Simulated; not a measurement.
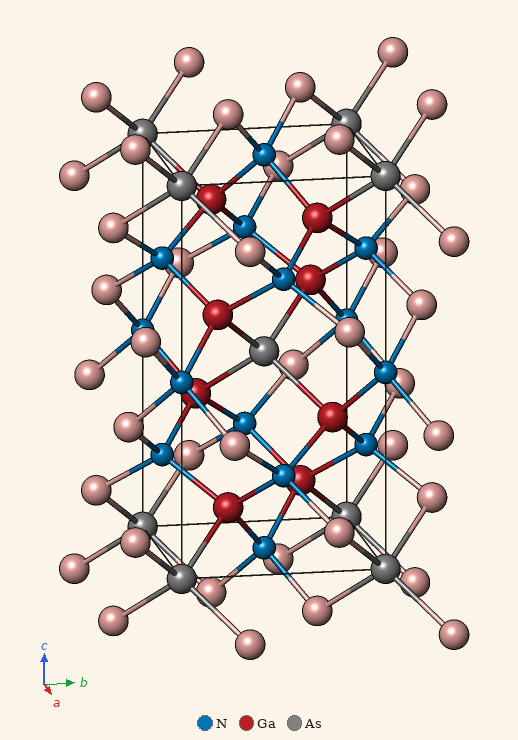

A ball-and-stick rendering, viewed slightly off an axis. The wireframe shows the conventional unit cell. Every bond is drawn to its end, so some atoms lie outside the box, in fainter colours.

Ga4AsN3, space group I-42m (No. 121), a = 4.819 Å, b = 4.819 Å, c = 9.438 Å, α = 90.00°, β = 90.00°, γ = 90.00°. Origin of the cell: a structure type filled with these elements by a generator (whether the compound takes this form wasn't checked). Earlier steps of the study, as a rule a relaxation of our own, may have changed the cell and positions, so they can lie some per cent off the listed ones. It went into a calculation with the program.

This one geometry was computed with an electronic-structure code (DFT, plane waves, PAW) at five levels of theory: PBE0, r2SCAN, HSE06, PBE with spin-orbit coupling and PBE. It was relaxed beforehand with r2SCAN.

> Which level gives the highest pressure at this volume, and what does that say about its equilibrium volume?

Highest: PBE with spin-orbit coupling (4.9 GPa) and PBE (4.9 GPa), which points to the largest equilibrium volume. Lowest, with the smallest volume: PBE0 (-0.1 GPa), r2SCAN (0.0 GPa) and HSE06 (0.1 GPa). Levels within 0.5 GPa of each other can't be told apart.

> How does the band gap change with the level of theory?

PBE with spin-orbit coupling: a gap of 0.28 eV, direct; PBE: a gap of 0.32 eV, direct; r2SCAN: a gap of 0.68 eV, direct; HSE06: a gap of 1.25 eV, direct; PBE0: a gap of 1.90 eV, direct.

> Collect the results in a table.

| level | cutoff (eV) | k-mesh of the run's cell | gap (eV) | pressure (GPa) |
| --- | --- | --- | --- | --- |
| PBE0 | 420 | 4×4×4 | 1.90 | -0.1 |
| r2SCAN | 500 | 8×8×8 | 0.68 | 0.0 |
| HSE06 | 420 | 4×4×4 | 1.25 | 0.1 |
| PBE with spin-orbit coupling | 420 | 8×8×8 | 0.28 | 4.9 |
| PBE | 420 | 8×8×8 | 0.32 | 4.9 |

Gaps are taken on the k-mesh, the band path or extra points of each run.

Run times: 5 timed runs behind this (inputs of 8 atoms) needed 21 s to 2.2 min of wall time each (median 1.9 min), on 4 threads of Arm Neoverse V1. For example: PBE band structure, 21 s; r2SCAN single point, 24 s; PBE0 single point, 2.1 min; HSE06 single point, 2.2 min. Launch command: `dft run input.yaml --threads 4 --pin off --max-ram 6451MiB --backend cpu --events-out ev --progress --plain --runs-dir out`. Each time covers all that its run computed. The hosts were shared, so the times are rough. The program was a development build.
